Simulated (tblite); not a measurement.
**Si2NH6F (SMILES N[SiH](F)[SiH3]) at IPEA1-xTB**

What is the vertical singlet–triplet gap of Si2NH6F at IPEA1-xTB? Input form: a Python script.

The results are computed with tblite 0.8.0.

17 further runs of the same task are left out: 17 set aside as unsound or not needed.

## Step 1: The system as given

The species is Si2NH6F (10 atoms), meant as a singlet with charge 0. As SMILES, `N[SiH](F)[SiH3]`. Geometry: relaxed at GFN2-xTB. This is one conformer, not always the lowest.

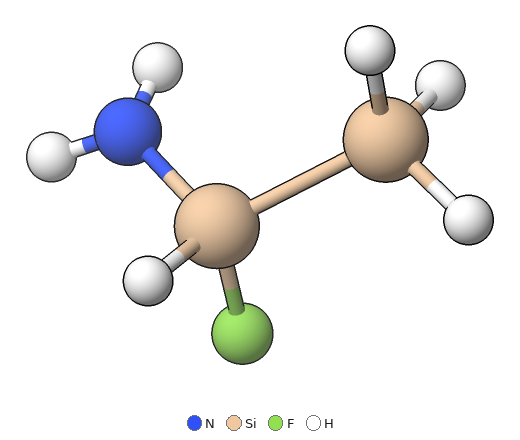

The structure, seen from a chosen angle (nitrogen blue, silicon light orange, fluorine green, hydrogen white).

## Step 2: Energy and gradient at IPEA1-xTB

Input file job.py:

```python
"""IPEA1-xTB energy and gradient"""
import json
import numpy as np
from tblite.interface import Calculator

symbols = ["N", "Si", "F", "Si", "H", "H", "H", "H", "H", "H"]
numbers = np.array([7, 14, 9, 14, 1, 1, 1, 1, 1, 1])
positions = np.array([
    [-0.534180, 1.688510, 0.106310],
    [0.342670, 0.339590, 0.701150],
    [-0.279690, -0.151910, 2.126660],
    [0.216790, -1.399910, -0.789080],
    [-1.334090, 1.578710, -0.492350],
    [-0.624550, 2.523340, 0.662440],
    [1.625900, 0.874000, 1.143910],
    [-1.160060, -1.762470, -1.152860],
    [0.904690, -1.072710, -2.041770],
    [0.842520, -2.617160, -0.264410],
]) / 0.5291772

xtb = Calculator("IPEA1-xTB", numbers, positions, charge=0, uhf=0)
xtb.set("accuracy", 0.1)
xtb.add("spin-polarization", 1.0)
res = xtb.singlepoint()

print(f"Total energy: {res.get('energy') * 2625.4996:.8f} kJ/mol")
eps = np.atleast_2d(res.get("orbital-energies")) * 27.211386
occ = np.atleast_2d(res.get("orbital-occupations"))
filled = occ.sum(axis=0) if eps.shape[0] == 1 else occ[0]
homo = np.nonzero(filled > 0.5)[0].max()
print(f"HOMO {eps[0, homo]:.4f} eV")
if homo + 1 < eps.shape[1]:
    print(f"LUMO {eps[0, homo + 1]:.4f} eV, gap {eps[0, homo + 1] - eps[0, homo]:.4f} eV")
mu = res.get("dipole") * 2.541746
print(f"dipole: {np.linalg.norm(mu):.4f} D, components " + " ".join(f"{c:.4f}" for c in mu))
q = res.get("charges")
g = res.get("gradient")
print("atom     charge      dE/dx        dE/dy        dE/dz   (Eh/bohr)")
for i, s in enumerate(symbols):
    print(f"{s:<2}{i + 1:<3} {q[i]:9.4f} {g[i, 0]:12.7f} {g[i, 1]:12.7f} {g[i, 2]:12.7f}")
print(f"gradient norm {np.linalg.norm(g):.6f} Eh/bohr")
out = {k: np.asarray(res.get(k)).tolist() for k in ("energy", "gradient", "charges", "dipole", "orbital-energies", "orbital-occupations")}
out.update(symbols=symbols, positions=(positions * 0.529177210903).tolist())
json.dump(out, open("results.json", "w"))
```

Command:

```bash
$ python job.py
```

Standard output:

```text
------------------------------------------------------------
  cycle        total energy    energy error   density error
------------------------------------------------------------
      1     -16.29970977795  -1.6441038E+01   3.4835699E-01
      2     -16.49298371124  -1.9327393E-01   1.7855024E-01
      3     -16.49381517523  -8.3146399E-04   1.0679593E-01
      4     -16.52370355319  -2.9888378E-02   1.4755867E-02
      5     -16.52508055468  -1.3770015E-03   2.6922895E-03
      6     -16.52509838983  -1.7835142E-05   1.0157046E-03
      7     -16.52509968935  -1.2995272E-06   2.7842071E-04
      8     -16.52509974122  -5.1867357E-08   8.6579457E-05
      9     -16.52509977952  -3.8301703E-08   2.0029303E-05
     10     -16.52509978286  -3.3402507E-09   1.2658566E-05
     11     -16.52509978382  -9.5582209E-10   1.1268960E-06
------------------------------------------------------------

 total:                                   0.029 sec
Total energy: -43386.64287237 kJ/mol
HOMO -11.5066 eV
LUMO -7.0113 eV, gap 4.4953 eV
dipole: 2.5439 D, components -1.0997 1.8797 -1.3149
atom     charge      dE/dx        dE/dy        dE/dz   (Eh/bohr)
N 1     -0.3353   -0.0091934    0.0247682   -0.0133179
Si2      0.2654   -0.0066703   -0.0020796   -0.0098115
F 3     -0.1956   -0.0040450   -0.0000695    0.0064863
Si4      0.0939   -0.0011883    0.0022363    0.0027546
H 5      0.1805    0.0088070   -0.0082974    0.0115381
H 6      0.1793    0.0027743   -0.0155490    0.0011001
H 7     -0.0490    0.0105028    0.0041963    0.0054867
H 8     -0.0475   -0.0124652   -0.0027750   -0.0028192
H 9     -0.0459    0.0059325    0.0052920   -0.0074590
H 10    -0.0458    0.0055457   -0.0077223    0.0060417
gradient norm 0.046881 Eh/bohr
```

It took 0.37 s on 1 thread of Intel Xeon at 2.50GHz (Skylake/Cascade Lake), shared host.

## Step 3: The triplet, same level

Input file xtb_job.py:

```python
import json
import numpy as np
from tblite.interface import Calculator
from tblite.interface import symbols_to_numbers

geometry = """
N     -0.534180     1.688510     0.106310
Si     0.342670     0.339590     0.701150
F     -0.279690    -0.151910     2.126660
Si     0.216790    -1.399910    -0.789080
H     -1.334090     1.578710    -0.492350
H     -0.624550     2.523340     0.662440
H      1.625900     0.874000     1.143910
H     -1.160060    -1.762470    -1.152860
H      0.904690    -1.072710    -2.041770
H      0.842520    -2.617160    -0.264410
"""
lines = [l.split() for l in geometry.strip().splitlines()]
symbols = [l[0] for l in lines]
numbers = np.array(symbols_to_numbers(symbols))
positions = np.array([l[1:4] for l in lines], float) / 0.529177210903

calculator = Calculator("IPEA1-xTB", numbers, positions, charge=0, uhf=2)
calculator.set("accuracy", 0.1)
calculator.add("spin-polarization", 1.0)
result = calculator.singlepoint()

print(f"E(total): {result.get('energy'):.8f} Eh")
eps = np.atleast_2d(result.get("orbital-energies")) * 27.211386
occ = np.atleast_2d(result.get("orbital-occupations"))
filled = occ.sum(axis=0) if eps.shape[0] == 1 else occ[0]
homo = np.nonzero(filled > 0.5)[0].max()
print("  MO   occupation   energy/eV")
for i in range(max(0, homo - 4), min(eps.shape[1], homo + 5)):
    print(f"{i + 1:4d} {filled[i]:10.4f} {eps[0, i]:12.4f}")
mu = result.get("dipole") * 2.541746
print(f"dipole: {np.linalg.norm(mu):.4f} D, components " + " ".join(f"{c:.4f}" for c in mu))
q = result.get("charges")
g = result.get("gradient")
print("atom     charge      dE/dx        dE/dy        dE/dz   (Eh/bohr)")
for i, s in enumerate(symbols):
    print(f"{s:<2}{i + 1:<3} {q[i]:9.4f} {g[i, 0]:12.7f} {g[i, 1]:12.7f} {g[i, 2]:12.7f}")
print(f"gradient norm {np.linalg.norm(g):.6f} Eh/bohr")
out = {k: np.asarray(result.get(k)).tolist() for k in ("energy", "gradient", "charges", "dipole", "orbital-energies", "orbital-occupations")}
out.update(symbols=symbols, positions=(positions * 0.529177210903).tolist())
json.dump(out, open("results.json", "w"))
```

Command:

```bash
$ python xtb_job.py
```

Standard output:

```text
------------------------------------------------------------
  cycle        total energy    energy error   density error
------------------------------------------------------------
      1     -15.91507833177  -1.6056407E+01   3.8176872E-01
      2     -15.90656979088   8.5085409E-03   2.9210931E-01
      3     -16.14597482388  -2.3940503E-01   2.0374692E-01
      4     -16.36077463159  -2.1479981E-01   6.2445933E-02
      5     -16.36180585624  -1.0312246E-03   5.3314204E-02
      6     -16.36268271494  -8.7685871E-04   1.2364935E-02
      7     -16.36308058696  -3.9787202E-04   4.0158776E-03
      8     -16.36313478571  -5.4198748E-05   2.2426952E-03
      9     -16.36314032102  -5.5353057E-06   8.3311621E-04
     10     -16.36314103783  -7.1680933E-07   2.8085363E-04
     11     -16.36314120882  -1.7099636E-07   7.4654940E-05
     12     -16.36314121920  -1.0374983E-08   4.8929860E-05
     13     -16.36314122343  -4.2355204E-09   1.0856652E-05
     14     -16.36314122352  -8.7620577E-11   3.0941075E-06
     15     -16.36314122353  -5.8761884E-12   1.5365829E-06
------------------------------------------------------------

 total:                                   0.034 sec
E(total): -16.36314122 Eh
  MO   occupation   energy/eV
  10     1.0000     -12.8266
  11     1.0000     -12.7803
  12     1.0000     -11.9222
  13     1.0000     -11.3963
  14     0.9999      -6.5922
  15     0.0001      -6.1161
  16     0.0000      -5.3552
  17     0.0000      -4.2973
  18     0.0000      -4.0482
dipole: 2.5017 D, components -0.6958 2.1119 -1.1463
atom     charge      dE/dx        dE/dy        dE/dz   (Eh/bohr)
N 1     -0.3391   -0.0095844    0.0190474   -0.0063481
Si2      0.2801   -0.0116245    0.0062399   -0.0086369
F 3     -0.2000   -0.0086063    0.0021477    0.0059224
Si4      0.0832   -0.0017201    0.0009583    0.0007272
H 5      0.1641    0.0083733   -0.0085711    0.0123496
H 6      0.1672    0.0026698   -0.0142562   -0.0016813
H 7     -0.0033    0.0086647   -0.0008293    0.0018616
H 8     -0.0636   -0.0044967    0.0087712    0.0072152
H 9     -0.0429    0.0080115   -0.0050855   -0.0077169
H 10    -0.0458    0.0083128   -0.0084224   -0.0036927
gradient norm 0.043621 Eh/bohr
```

Wall time 0.38 s (1 thread of Intel Xeon at 2.50GHz (Skylake/Cascade Lake), shared host).

## Step 4: What came out

At IPEA1-xTB:

```
                                        quantity         value
                           singlet: total energy  -16.52510 Eh
                          singlet: dipole moment        2.54 D
                            singlet: HOMO energy     -11.51 eV
                            singlet: LUMO energy      -7.01 eV
                          singlet: HOMO–LUMO gap       4.50 eV
               singlet: largest force on an atom    1.521 eV/Å
                           triplet: total energy  -16.36314 Eh
                          triplet: dipole moment        2.50 D
  triplet: HOMO energy (as the program lists it)      -6.59 eV
  triplet: LUMO energy (as the program lists it)      -6.12 eV
               triplet: largest force on an atom    1.144 eV/Å
vertical energy of the triplet above the singlet      4.407 eV
```

What this shows: At this shape the triplet lies 4.41 eV (425 kJ/mol) above the singlet. The largest force (singlet) is 1.52 eV/Å: the shape isn't a stationary point for this species at this level. Mulliken charges (singlet) run from -0.34 on N1 to +0.27 on Si2. Mulliken charges (triplet) run from -0.34 on N1 to +0.28 on Si2.
